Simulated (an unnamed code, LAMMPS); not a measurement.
Below: the Lowdin charge (valence less population) of glassy 57SiO2-27Al2O3-16BaO (mol %).

Method: Kohn-Sham DFT, PBE, PAW (set soft_2), plane waves (unnamed code). Run with cutoff 420 eV, 1×1×1 k-mesh, fixed occupations. One k-point samples the zone, so gaps and level spacings can miss the band edges. The program's warnings: xc potential rough in thin density. Only the Γ point is sampled, in a cell whose shortest periodic width is 13 Å. The levels lack spin–orbit coupling, which is large for the heavy elements here.

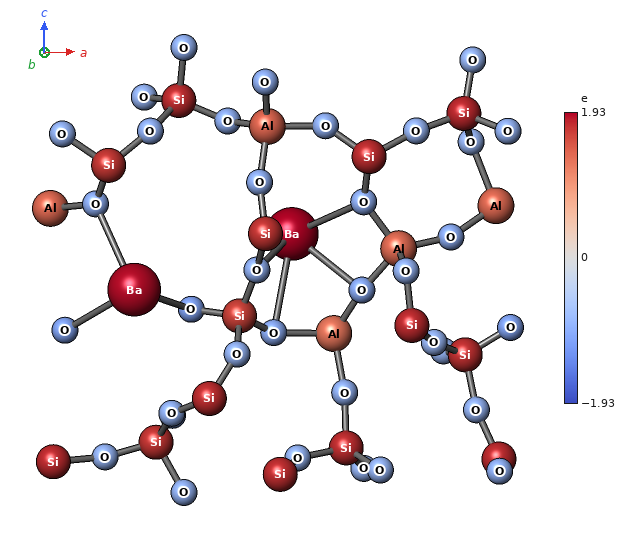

Atoms coloured by Lowdin charge (valence less population). Drawn is a slice 4 Å thick, seen along the normal of the ac plane.

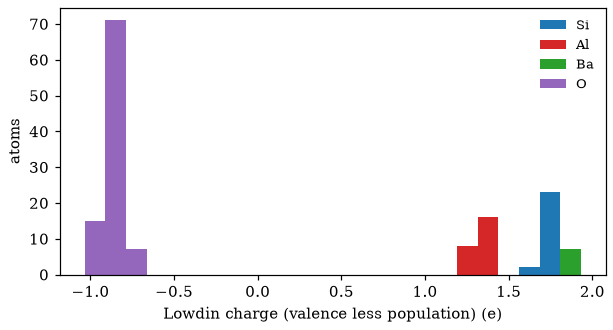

Lowdin charge (valence less population) as a stacked histogram.

Q: Read off the main features.

Of the Lowdin charge (valence less population) by atom, the largest in size is 1.93 e, on Ba53; means by element: Si 1.74, Al 1.33, Ba 1.91, O -0.85. Electrons move towards the most electronegative element, O, which turns negative.

These charges lack the spilled electrons, 0.064 e an atom on average. Lowdin charge (valence less population) by element, in e:

```csv
element,atoms,mean,spread (r.m.s.),least,largest
Si,25,1.74,0.04,1.62,1.79
Al,24,1.33,0.05,1.25,1.41
Ba,7,1.91,0.02,1.86,1.93
O,93,-0.85,0.06,-1.03,-0.77
```

The atoms farthest from the mean of their element:

```csv
atom,"x, y, z (Å)",Lowdin charge (valence less population) (e)
O95,"3.79, 7.18, 5.13",-1.03
O115,"1.49, 10.88, 5.96",-1.02
O57,"0.08, 6.77, 4.58",-1.01
O66,"5.66, 11.02, 6.79",-1.01
O93,"3.31, 8.07, 1.96",-1.00
Si13,"6.01, 12.60, 6.63",1.62
O84,"7.88, 9.40, 4.60",-0.97
O62,"0.14, 3.41, 6.65",-0.95
```

Measured cost of this study's runs, whether or not they are used above (Ba7Al24Si25O93, 149 atoms), on shared hosts:

| program | run | level | k-mesh | cutoff | hardware | runs | wall time |
| --- | --- | --- | --- | --- | --- | --- | --- |
| unnamed code | SCF and DOS | PBE | 1×1×1 | 420 eV | 8 threads of Arm Neoverse N1 | 6 | 54 to 81 s each |

[Logs are printed without paths, hosts, clocks, repeated set-up lines and the standing remarks that a program may print on its own settings, such as how far it seeks lower states.]

[Hosts, paths, dates, database ids (printed as entryN), source tags and the programs' standing remarks are cut or masked in the printed files.]
